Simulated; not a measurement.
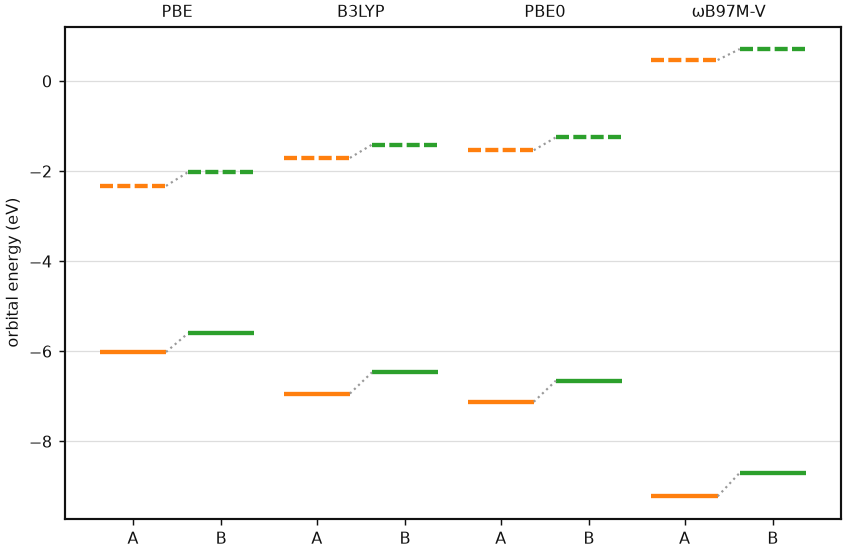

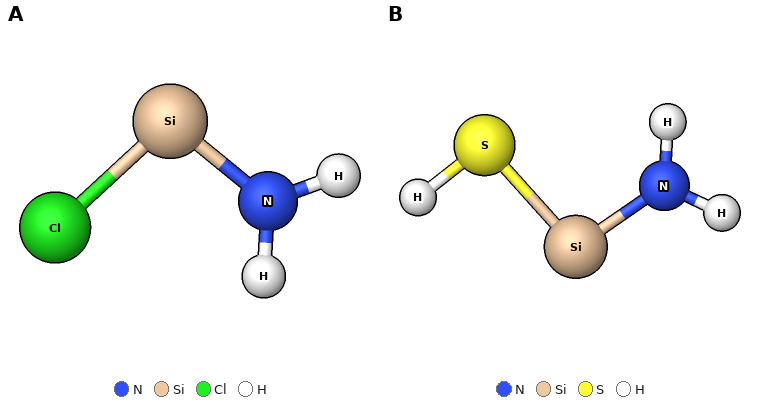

One change: A, SiNH₂Cl (SMILES N[Si]Cl), becomes B, SiNH₃S (SMILES N[Si]S). Cl on Si is replaced by SH. HOMO (solid) and LUMO (dashed) computed in def2-TZVPP at PBE0-D4/def2-TZVP geometries, both minima by their frequencies, gas phase. Empty levels above zero depend strongly on the basis.

**What does the change do to HOMO and LUMO?**

PBE: the HOMO rises by 0.42 eV, the LUMO rises by 0.31 eV, and the separation goes from 3.69 to 3.58 eV. B3LYP: the HOMO rises by 0.47 eV, the LUMO rises by 0.29 eV, and the separation goes from 5.23 to 5.06 eV. PBE0: the HOMO rises by 0.47 eV, the LUMO rises by 0.29 eV, and the separation goes from 5.59 to 5.40 eV. ωB97M-V: the HOMO rises by 0.52 eV, the LUMO rises by 0.24 eV, and the separation goes from 9.69 to 9.41 eV.

**Do the functionals agree on the effect?**

They agree on the direction for both levels; the HOMO shift lies between 0.42 and 0.52 eV and the LUMO shift between 0.24 and 0.31 eV, while the separations themselves differ by up to 6.0 eV between functionals.
